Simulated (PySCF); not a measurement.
Geometry relaxation of C₃H₄F₂O

System: C₃H₄F₂O.
Method: PBE0-D3(BJ)/def2-SVP geometry optimisation, gas phase (PySCF 2.14.0).

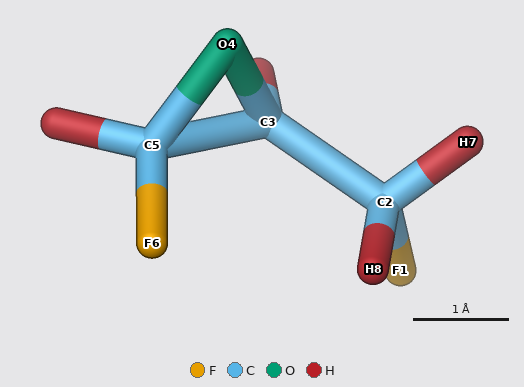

Figure 1. The structure as given in the input (stick view, seen at a tilt; atoms are numbered from 1 in the order of the input). Bond lengths as drawn: C–C 1.48 to 1.50 Å, C–F 1.35 to 1.37 Å, C–H 1.09 to 1.11 Å and C–O 1.37 to 1.45 Å.

Input:
```
{"job": {"xc": "PBE0", "basis": "def2-SVP", "d3": "d3bj", "grid": 1, "shake": 0.01, "kind": "geom"}, "charge": 0, "multiplicity": 1}
F     -1.909750    -0.982050    -0.467950
C     -1.220820     0.164490    -0.163250
C      0.053650    -0.241590     0.510660
O      0.995150     0.792210     0.880930
C      1.369740    -0.041750    -0.137100
F      1.394780     0.512590    -1.366560
H     -1.822110     0.768110     0.515800
H     -1.011780     0.717580    -1.097580
H     -0.033770    -1.037990     1.262920
H      2.235340    -0.672520     0.041070
```

The first line tells a small driver script what to run in PySCF; the rest is the geometry in Å.

Hardware: 1 CPU thread, shared host.

Launched with:
```bash
OMP_NUM_THREADS=1 python <driver script> task.json out
```

The program's output:
```
step   0  E = -390.88519750  max force = 0.025924
step   1  E = -390.88546769  max force = 0.013498
step   2  E = -390.88617014  max force = 0.005801
step   3  E = -390.88633061  max force = 0.003099
step   4  E = -390.88635519  max force = 0.004749
step   5  E = -390.88643215  max force = 0.001146
step   6  E = -390.88643999  max force = 0.000656
step   7  E = -390.88644292  max force = 0.000272
optimisation converged
```

Trajectory as extended XYZ (Å, eV, eV/Å), 8 frames, from step=0 to step=7:
```
10
Properties=species:S:1:pos:R:3:forces:R:3 step=0 energy=-10636.52800
F    -1.9098   -0.9820   -0.4679   -0.0381   0.0092  -0.0021
C    -1.2208    0.1645   -0.1633    0.2552  -0.2506  -0.3741
C     0.0537   -0.2416    0.5107    1.3330   0.0541  -0.0160
O     0.9951    0.7922    0.8809   -0.5044  -0.0066  -0.1668
C     1.3697   -0.0418   -0.1371   -0.9668   0.1507   0.1320
F     1.3948    0.5126   -1.3666    0.0726  -0.0842   0.1260
H    -1.8221    0.7681    0.5158   -0.2710   0.3358   0.2005
H    -1.0118    0.7176   -1.0976   -0.0496   0.0403   0.2099
H    -0.0338   -1.0380    1.2629   -0.1617   0.0203  -0.0489
H     2.2353   -0.6725    0.0411    0.3308  -0.2691  -0.0604
10
Properties=species:S:1:pos:R:3:forces:R:3 step=1 energy=-10636.53535
F    -1.6856   -1.0974    0.7829    0.1572   0.1364  -0.0219
C    -1.1063    0.1153    0.4884   -0.0801  -0.1191   0.5437
C     0.3927   -0.0389    0.4660   -0.1746  -0.1321   0.0072
O     1.1020    1.0638   -0.1101   -0.1539  -0.3839  -0.1185
C     1.0480   -0.1172   -0.8369    0.4589   0.1820   0.6941
F     0.3117   -0.0974   -1.9493   -0.1031   0.0687  -0.2441
H    -1.4242    0.8520    1.2525    0.1398  -0.0957  -0.0795
H    -1.4530    0.4545   -0.4881   -0.1248   0.1166  -0.2928
H     0.8412   -0.5185    1.3631   -0.0910   0.2624  -0.3636
H     2.0048   -0.6335   -0.9819   -0.0285  -0.0352  -0.1246
10
Properties=species:S:1:pos:R:3:forces:R:3 step=2 energy=-10636.55447
F    -1.6861   -1.0981    0.8164    0.0280   0.0666   0.0049
C    -1.1266    0.1164    0.5090    0.0186  -0.1428  -0.1225
C     0.3675   -0.0442    0.4314   -0.1340  -0.0234  -0.0045
O     1.0787    1.0602   -0.1289    0.0262  -0.1734  -0.0370
C     1.0722   -0.1214   -0.8452    0.0750   0.2122   0.2983
F     0.3895   -0.1047   -1.9967   -0.1337   0.0224  -0.0704
H    -1.3959    0.8434    1.2945    0.0635  -0.0045  -0.0089
H    -1.5187    0.4724   -0.4552   -0.0279   0.0167  -0.0291
H     0.8119   -0.5135    1.3206    0.0988   0.0733   0.0108
H     2.0387   -0.6278   -0.9595   -0.0145  -0.0470  -0.0416
10
Properties=species:S:1:pos:R:3:forces:R:3 step=3 energy=-10636.55883
F    -1.6785   -1.0995    0.8105   -0.0226  -0.0015   0.0069
C    -1.1213    0.1115    0.4956   -0.0207  -0.0080  -0.1165
C     0.3712   -0.0441    0.4402   -0.0251  -0.0585  -0.0222
O     1.0898    1.0558   -0.1143    0.0315   0.0272  -0.0753
C     1.0714   -0.1171   -0.8353   -0.0578   0.0522   0.1594
F     0.3467   -0.0947   -1.9647    0.0541   0.0235  -0.1440
H    -1.3856    0.8434    1.2754   -0.0414   0.0434   0.0313
H    -1.5102    0.4641   -0.4761    0.0471  -0.0480   0.1096
H     0.8176   -0.5036    1.3289    0.0701  -0.0187   0.1096
H     2.0302   -0.6331   -0.9738   -0.0352  -0.0117  -0.0588
10
Properties=species:S:1:pos:R:3:forces:R:3 step=4 energy=-10636.55950
F    -1.6813   -1.0989    0.8191   -0.0044  -0.0219  -0.0003
C    -1.1205    0.1075    0.4955   -0.0250   0.0627   0.0527
C     0.3724   -0.0458    0.4480   -0.1106  -0.0678  -0.1184
O     1.0914    1.0522   -0.1118   -0.0090   0.0414  -0.0223
C     1.0611   -0.1176   -0.8337    0.2442   0.0540  -0.0395
F     0.3597   -0.0745   -1.9796   -0.0765  -0.0186   0.0643
H    -1.3879    0.8473    1.2679   -0.0512   0.0267   0.0103
H    -1.5050    0.4513   -0.4788    0.0332  -0.0245   0.0444
H     0.8262   -0.4992    1.3392    0.0044  -0.0314   0.0129
H     2.0154   -0.6394   -0.9795   -0.0051  -0.0205  -0.0041
10
Properties=species:S:1:pos:R:3:forces:R:3 step=5 energy=-10636.56159
F    -1.6862   -1.0975    0.8184    0.0160  -0.0060   0.0057
C    -1.1228    0.1093    0.4985    0.0111   0.0086   0.0394
C     0.3714   -0.0471    0.4421   -0.0271  -0.0589   0.0342
O     1.0905    1.0543   -0.1147   -0.0010  -0.0104  -0.0224
C     1.0693   -0.1166   -0.8361    0.0301   0.0584   0.0442
F     0.3603   -0.0822   -1.9772   -0.0220  -0.0004  -0.0102
H    -1.3936    0.8482    1.2726    0.0131  -0.0055  -0.0127
H    -1.5066    0.4543   -0.4726   -0.0105   0.0085  -0.0353
H     0.8244   -0.5030    1.3350   -0.0059   0.0160  -0.0348
H     2.0247   -0.6369   -0.9796   -0.0040  -0.0103  -0.0081
10
Properties=species:S:1:pos:R:3:forces:R:3 step=6 energy=-10636.56181
F    -1.6852   -1.0975    0.8200    0.0021  -0.0066   0.0072
C    -1.1227    0.1091    0.4980    0.0058   0.0089  -0.0006
C     0.3707   -0.0481    0.4424   -0.0086  -0.0337   0.0075
O     1.0901    1.0542   -0.1133    0.0067   0.0050  -0.0155
C     1.0699   -0.1154   -0.8350   -0.0017   0.0307   0.0169
F     0.3585   -0.0815   -1.9753   -0.0058   0.0034  -0.0113
H    -1.3917    0.8493    1.2708   -0.0009   0.0018  -0.0024
H    -1.5065    0.4531   -0.4747   -0.0004  -0.0056   0.0019
H     0.8238   -0.5035    1.3340    0.0043  -0.0009   0.0003
H     2.0244   -0.6369   -0.9804   -0.0015  -0.0030  -0.0041
10
Properties=species:S:1:pos:R:3:forces:R:3 step=7 energy=-10636.56189
F    -1.6862   -1.0966    0.8231    0.0019  -0.0070   0.0067
C    -1.1228    0.1087    0.4980    0.0029   0.0051  -0.0037
C     0.3704   -0.0497    0.4425    0.0019  -0.0140  -0.0008
O     1.0899    1.0540   -0.1122    0.0036   0.0065  -0.0037
C     1.0702   -0.1143   -0.8347   -0.0092   0.0101  -0.0055
F     0.3589   -0.0796   -1.9755   -0.0034   0.0054  -0.0022
H    -1.3911    0.8511    1.2687   -0.0011   0.0033  -0.0004
H    -1.5064    0.4505   -0.4758    0.0009  -0.0062   0.0051
H     0.8242   -0.5049    1.3337    0.0013  -0.0046   0.0035
H     2.0242   -0.6365   -0.9815    0.0012   0.0014   0.0010
```

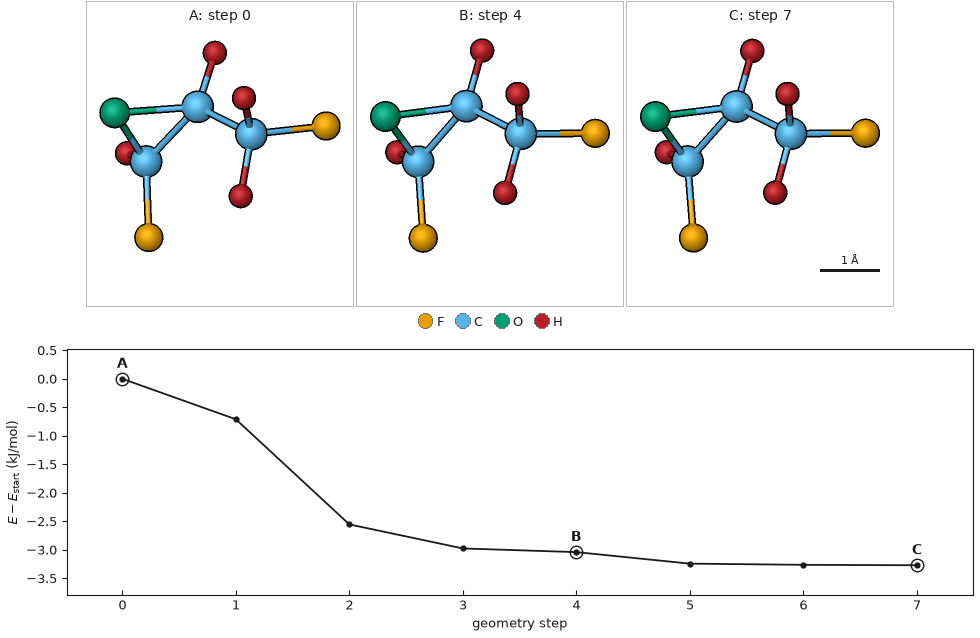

Figure 2. Frames of the relaxation (ball-and-stick view, seen at a tilt) above the curves, on which the letters mark them (steps are counted from 0).

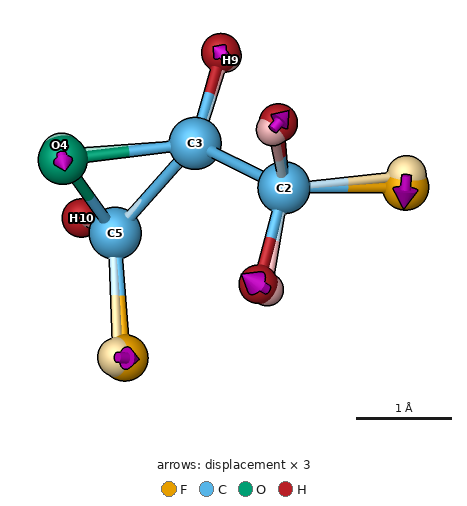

Figure 3. Start (faint) and end (solid) with the displacements as pink arrows, magnified 3 times (ball-and-stick view, seen at a tilt). The two geometries are laid on each other by the best rigid fit. Over 7 geometry steps the energy falls by 3.27 kJ/mol. Largest force component: 1.3 eV/Å at the start, 0.014 eV/Å at the end. The atom that moves furthest after the best rigid fit is H8 (0.14 Å). By element the largest moves are H 0.14 Å, F 0.13 Å, O 0.08 Å, C 0.03 Å. Distances before and after: C3–C5 1.480 → 1.458 Å, C3–O4 1.446 → 1.430 Å, C2–H7 1.090 → 1.103 Å, O4–C5 1.368 → 1.374 Å. Among the angles that change: C2–C3–O4 118.4° → 115.7°, O4–C3–H9 113.2° → 115.3°. (Atoms are counted from 1 in the order of the input.)

Summary:

```tsv
quantity	value
outcome	converged
total energy	−390.886443 hartree
dipole moment	1.18 D
point group	C1
wall time	22 s
peak memory	0.43 GiB
```

Hardware: one thread of Arm Neoverse V2. The machine was shared with other jobs.
